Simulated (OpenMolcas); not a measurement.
## B₂H₅F: single-point calculation (part 1 of 3)

- system: B₂H₅F (diborane mono F)
- method: CCSD/ANO-L-VDZP, RHF, in an applied electric field (OpenMolcas 26.06)

The geometry comes from this level: GFN2-xTB.

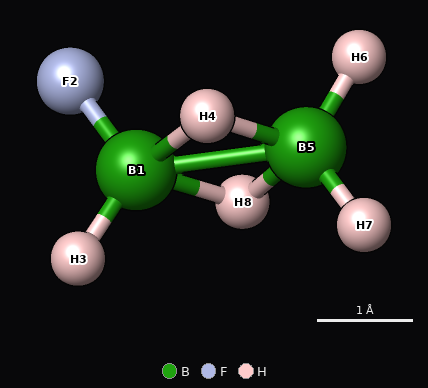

Fig. 1: The structure (ball-and-stick view, seen at a tilt; atoms are numbered from 1 in the order of the input). Bond lengths as drawn: B–B 1.83 Å, B–F 1.34 Å and B–H 1.17 to 1.36 Å.

Input:
```
>>> EXPORT MOLCAS_PRINT=2

&gateway
  coord=struct.xyz
  basis=ANO-L-VDZP
  group=NoSym

&seward

&ffpt
  dipole
  X -0.005

&scf
  prorbitals=1 1

&rasscf
  fileorb=$Project.ScfOrb
  spin=1
  nactel=0 0 0
  inactive=12
  ras2=0
  outorbitals=Canonical
  orblisting=Nothing

&motra
  jobiph
  frozen=3

&ccsdt
  ccsd
  iterations=50
  extrapolation=5 4
```

File struct.xyz:
```
8

B     -0.132740     0.873720    -0.200550
F     -0.261260     1.211590    -1.488750
H     -0.202250     1.754750     0.574700
H      0.963800     0.091750    -0.022450
B      0.136330    -0.877150     0.242810
H      0.194480    -1.712330    -0.575730
H      0.248600    -1.176790     1.369710
H     -0.946950    -0.165540     0.100260
```

Launched with:
```bash
export MOLCAS_MEM=1860
pymolcas calc.input > calc.log
```

The program's output:
```
--- Start Module: gateway ---

                                              &GATEWAY

                       available to each process: 1.9 GB of memory, 1 thread

++    Symmetry information:
      ---------------------

                    Character Table for C1

                             E
                    a        1  x, y, xy, Rz, z, xz, Ry, yz, Rx, I
--

++    Basis set information:
      ----------------------

      Basis set label: B.ANO-L...3S2P1D.

      Electronic valence basis set:
      ------------------
      Associated Effective Charge   5.000000 au
      Associated Actual Charge      5.000000 au
      Nuclear Model: Point charge

      Shell  nPrim  nBasis  Cartesian Spherical Contaminant
         s      14       3        X
         p       9       2        X
         d       4       1                 X

      Basis set label: F.ANO-L...3S2P1D.

      Electronic valence basis set:
      ------------------
      Associated Effective Charge   9.000000 au
      Associated Actual Charge      9.000000 au
      Nuclear Model: Point charge

      Shell  nPrim  nBasis  Cartesian Spherical Contaminant
         s      14       3        X
         p       9       2        X
         d       4       1                 X

      Basis set label: H.ANO-L...2S1P.

      Electronic valence basis set:
      ------------------
      Associated Effective Charge   1.000000 au
      Associated Actual Charge      1.000000 au
      Nuclear Model: Point charge

      Shell  nPrim  nBasis  Cartesian Spherical Contaminant
         s       8       2        X
         p       4       1        X

      Basis set label: B.ANO-L...3S2P1D.

      Electronic valence basis set:
      ------------------
      Associated Effective Charge   5.000000 au
      Associated Actual Charge      5.000000 au
      Nuclear Model: Point charge

      Shell  nPrim  nBasis  Cartesian Spherical Contaminant
         s      14       3        X
         p       9       2        X
         d       4       1                 X

      Basis set label: H.ANO-L...2S1P.

      Electronic valence basis set:
      ------------------
      Associated Effective Charge   1.000000 au
      Associated Actual Charge      1.000000 au
      Nuclear Model: Point charge

      Shell  nPrim  nBasis  Cartesian Spherical Contaminant
         s       8       2        X
         p       4       1        X
--

++    Molecular structure info:
      -------------------------

                    ************************************************
                    **** Cartesian Coordinates / bohr, angstrom ****
                    ************************************************

     Center  Label                x              y              z                     x              y              z
        1      B1              -0.250842       1.651092      -0.378985             -0.132740       0.873720      -0.200550
        2      F2              -0.493710       2.289573      -2.813330             -0.261260       1.211590      -1.488750
        3      H3              -0.382197       3.315997       1.086026             -0.202250       1.754750       0.574700
        4      H4               1.821318       0.173382      -0.042424              0.963800       0.091750      -0.022450
        5      B5               0.257626      -1.657573       0.458844              0.136330      -0.877150       0.242810
        6      H6               0.367514      -3.235835      -1.087972              0.194480      -1.712330      -0.575730
        7      H7               0.469786      -2.223811       2.588377              0.248600      -1.176790       1.369710
        8      H8              -1.789476      -0.312825       0.189464             -0.946950      -0.165540       0.100260

                    ***************************************
                    *    InterNuclear Distances / bohr    *
                    ***************************************

               1 B1            2 F2            3 H3            4 H4            5 B5            6 H6
    1 B1       0.000000
    2 F2       2.528375        0.000000
    3 H3       2.221580        4.033727        0.000000
    4 H4       2.567245        4.185156        4.000613        0.000000
    5 B5       3.450762        5.181853        5.053626        2.459431        0.000000
    6 H6       4.976653        5.852239        6.943690        3.850906        2.212606        0.000000
    7 H7       4.933498        7.104744        5.802793        3.807137        2.213717        3.814471
    8 H8       2.558808        4.179505        3.994072        3.650754        2.464050        3.850770

               7 H7            8 H8
    7 H7       0.000000
    8 H8       3.809319        0.000000

                    *******************************************
                    *    InterNuclear Distances / angstrom    *
                    *******************************************

               1 B1            2 F2            3 H3            4 H4            5 B5            6 H6
    1 B1       0.000000
    2 F2       1.337958        0.000000
    3 H3       1.175610        2.134556        0.000000
    4 H4       1.358527        2.214689        2.117033        0.000000
    5 B5       1.826065        2.742118        2.674263        1.301475        0.000000
    6 H6       2.633531        3.096871        3.674442        2.037812        1.170861        0.000000
    7 H7       2.610695        3.759669        3.070706        2.014650        1.171449        2.018531
    8 H8       1.354063        2.211699        2.113572        1.931896        1.303919        2.037740

               7 H7            8 H8
    7 H7       0.000000
    8 H8       2.015805        0.000000

                    **************************************
                    *    Valence Bond Angles / degree    *
                    **************************************
                          Atom centers                 Phi
                      2 F2       1 B1       3 H3       116.10
                      2 F2       1 B1       4 H4       110.43
                      2 F2       1 B1       8 H8       110.48
                      3 H3       1 B1       4 H4       113.12
                      3 H3       1 B1       8 H8       113.15
                      4 H4       1 B1       8 H8        90.83
                      1 B1       4 H4       5 B5        86.68
                      4 H4       5 B5       6 H6       110.91
                      4 H4       5 B5       7 H7       109.00
                      4 H4       5 B5       8 H8        95.72
                      6 H6       5 B5       7 H7       119.03
                      6 H6       5 B5       8 H8       110.74
                      7 H7       5 B5       8 H8       108.93
                      1 B1       8 H8       5 B5        86.77

           ***************************************************************
           *              Valence Dihedral Angles / degree               *
           ***************************************************************
                    Atom centers                       Phi1     Phi2     Theta
           2 F2       1 B1       4 H4       5 B5        110.43    86.68  -111.53
           3 H3       1 B1       4 H4       5 B5        113.12    86.68   116.43
           2 F2       1 B1       8 H8       5 B5        110.48    86.77   111.49
           3 H3       1 B1       8 H8       5 B5        113.15    86.77  -116.40
           4 H4       1 B1       8 H8       5 B5         90.83    86.77    -0.73
           5 B5       4 H4       1 B1       8 H8         86.68    90.83     0.73
           1 B1       4 H4       5 B5       6 H6         86.68   110.91   114.03
           1 B1       4 H4       5 B5       7 H7         86.68   109.00  -113.05
           1 B1       4 H4       5 B5       8 H8         86.68    95.72    -0.76
           1 B1       8 H8       5 B5       4 H4         86.77    95.72     0.76
           1 B1       8 H8       5 B5       6 H6         86.77   110.74  -114.17
           1 B1       8 H8       5 B5       7 H7         86.77   108.93   113.11
--

            Nuclear Potential Energy             63.20431581 au

--- Stop Module: gateway /rc=_RC_ALL_IS_WELL_ ---

--- Start Module: seward ---

                                              &SEWARD

                       available to each process: 1.9 GB of memory, 1 thread

               SEWARD will generate:
                  Multipole Moment integrals up to order  2
                  Kinetic Energy integrals
                  Nuclear Attraction integrals (point charge)
                  One-Electron Hamiltonian integrals
                  Velocity integrals
                  Orbital angular momentum around ( -0.1914   0.8930  -1.0816 )
                  Velocity quadrupole around ( -0.1914   0.8930  -1.0816 )
                  Two-Electron Repulsion integrals

                   Integrals are discarded if absolute value <: 1.00E-14
                   Integral cutoff threshold is set to       <: 1.00E-16

            Nuclear Potential Energy             63.20431581 au

      Basis set specifications :
      Symmetry species         a
      Basis functions           67

--- Stop Module: seward /rc=_RC_ALL_IS_WELL_ ---
--- Module seward spent 5 seconds ---

--- Start Module: ffpt ---

                                               &FFPT

                       available to each process: 1.9 GB of memory, 1 thread

      Header of the ONEINT file:
      --------------------------

      Cartesian coordinates in angstrom:
      -----------------------------------------------------
      No.  Label        X            Y            Z
      -----------------------------------------------------
       1   B1        -0.13274000   0.87372000  -0.20055000
       2   F2        -0.26126000   1.21159000  -1.48875000
       3   H3        -0.20225000   1.75475000   0.57470000
       4   H4         0.96380000   0.09175000  -0.02245000
       5   B5         0.13633000  -0.87715000   0.24281000
       6   H6         0.19448000  -1.71233000  -0.57573000
       7   H7         0.24860000  -1.17679000   1.36971000
       8   H8        -0.94695000  -0.16554000   0.10026000
      -----------------------------------------------------
      Nuclear repulsion energy =   63.20431581

      The following tasks will be executed:
      -------------------------------------

      FFPT    DIPO    COMP    COMP0   X= -0.005000

--- Stop Module: ffpt /rc=_RC_ALL_IS_WELL_ ---

--- Start Module: scf ---

                                                &SCF

                       available to each process: 1.9 GB of memory, 1 thread

++    Input section:
      --------------

      Header of the integral files:

      Cartesian coordinates in angstrom:
      -----------------------------------------------------
      No.  Label        X            Y            Z
      -----------------------------------------------------
       1   B1        -0.13274000   0.87372000  -0.20055000
       2   F2        -0.26126000   1.21159000  -1.48875000
       3   H3        -0.20225000   1.75475000   0.57470000
       4   H4         0.96380000   0.09175000  -0.02245000
       5   B5         0.13633000  -0.87715000   0.24281000
       6   H6         0.19448000  -1.71233000  -0.57573000
       7   H7         0.24860000  -1.17679000   1.36971000
       8   H8        -0.94695000  -0.16554000   0.10026000
      -----------------------------------------------------
      Nuclear repulsion energy =   63.20096274
--

++    Orbital specifications:
      -----------------------

      Symmetry species               1
                                     a
      Frozen orbitals                0
      Occupied orbitals             12
      Secondary orbitals            55
      Deleted orbitals               0
      Total number of orbitals      67
      Number of basis functions     67
--

      Molecular charge                           0.000

++    Optimization specifications:
      ----------------------------

      SCF Algorithm: Conventional
      Minimized density differences are used
      Number of density matrices in core                 5
      Maximum number of NDDO SCF iterations            400
      Maximum number of HF SCF iterations              400
      Threshold for SCF energy change             1.00E-09
      Threshold for density matrix                1.00E-04
      Threshold for Fock matrix                   1.50E-04
      Threshold for linear dependence             1.00E-09
      Threshold at which DIIS is turned on        1.50E-01
      Maximum depth in the DIIS procedure                5
      Maximum depth in the BFGS Hessian update          30
      Threshold at which QNR/C2DIIS is turned on  7.50E-02
      Threshold for Norm(delta) (QNR/C2DIIS)      1.00E-03
      All orbitals punched on: SCFORB
--

      Input vectors read from INPORB
      Orbital file label: *Guess orbitals

++ Convergence information
                                   SCF        iterations: Energy and convergence statistics

Iter     Tot. SCF        One-elec.       Two-elec.     Energy      Max Dij or  Max Fij      DNorm      TNorm      AccCon     Time
         Energy          Energy          Energy        Change      Delta Norm                                                in Sec.
   1  -151.122421979  -329.183959506   114.860574783   0.00E+00    3.82E-01*   1.45E-01*    6.30E+00   7.49E+01   None         0.
   2  -151.686098673  -332.345073564   117.458012148  -5.64E-01*   1.20E-01*   7.87E-02*    3.99E+00   7.62E+01   EDIIS        0.
   3  -151.745869341  -333.884186092   118.937354007  -5.98E-02*   2.58E-02*   2.93E-02*    9.24E-01   7.64E+01   c2DIIS       0.
   4  -151.770221845  -332.870602925   117.899418337  -2.44E-02*   1.39E-02*   3.35E-03*    2.30E-01   7.62E+01   QNRc2DIIS    0.
   5  -151.770585858  -333.064606522   118.093057921  -3.64E-04*   5.38E-03*   2.63E-03*    5.51E-02   7.63E+01   QNRc2DIIS    0.
   6  -151.770652411  -333.014521360   118.042906206  -6.66E-05*   1.38E-03*   4.57E-04*    6.81E-03   7.63E+01   QNRc2DIIS    0.
   7  -151.770656335  -333.008439732   118.036820653  -3.92E-06*   2.89E-04    1.03E-04     1.67E-03   7.63E+01   QNRc2DIIS    0.
   8  -151.770656594  -333.010169092   118.038549755  -2.58E-07*   1.55E-04    3.07E-05     4.21E-04   7.63E+01   QNRc2DIIS    0.
   9  -151.770656626  -333.010443064   118.038823694  -3.27E-08*   1.87E-05    3.49E-06     1.90E-04   7.63E+01   QNRc2DIIS    0.
  10  -151.770656627  -333.010421231   118.038801860  -5.93E-10    7.45E-06    8.94E-07     5.67E-05   7.63E+01   QNRc2DIIS    0.

       Convergence after  10 Iterations
--

 *****************************************************************************************************************************
 *                                             SCF/KS-DFT Program, Final results                                             *
 *                                                       Final Results                                                       *
 *****************************************************************************************************************************

::    Total SCF energy                               -151.7706566269
      One-electron energy                            -333.0104212310
      Two-electron energy                             118.0388018605
      Nuclear repulsion energy                         63.2009627436
      Kinetic energy (interpolated)                   152.0453289392
      Virial theorem                                    0.9981934840
      Total spin, S(S+1)                                0.0000000000
      Total spin, S                                     0.0000000000
      Max non-diagonal density matrix element           0.0000062540
      Max non-diagonal Fock matrix element              0.0000022545

      All orbitals with orbital energies smaller than  E(LUMO)+0.5 are printed

++    Molecular orbitals:
      -------------------

      Title: SCF orbitals

      Molecular orbitals for symmetry species 1: a

          Orbital            1         2         3         4         5         6         7         8         9        10
          Energy          -26.2818   -7.7147   -7.6244   -1.6149   -0.8984   -0.7598   -0.6956   -0.6919   -0.6108   -0.5420
          Occ. No.          2.0000    2.0000    2.0000    2.0000    2.0000    2.0000    2.0000    2.0000    2.0000    2.0000

          Orbital           11        12        13        14        15        16        17        18        19        20
          Energy           -0.5261   -0.5062    0.0550    0.0588    0.0767    0.0913    0.0987    0.1267    0.1402    0.2328
          Occ. No.          2.0000    2.0000    0.0000    0.0000    0.0000    0.0000    0.0000    0.0000    0.0000    0.0000

          Orbital           21        22        23        24        25        26        27        28
          Energy            0.2385    0.2821    0.3277    0.3954    0.4178    0.4578    0.4844    0.5520
          Occ. No.          0.0000    0.0000    0.0000    0.0000    0.0000    0.0000    0.0000    0.0000

--

++    Molecular charges:
      ------------------

      Mulliken charges per centre and basis function type
      ---------------------------------------------------
```

Time and hardware: the OpenMolcas run behind this (8 atoms in its input) took 14 s on one thread of Intel Xeon at 2.8 GHz (Skylake/Cascade Lake). The host was shared with other jobs, which can slow a run.
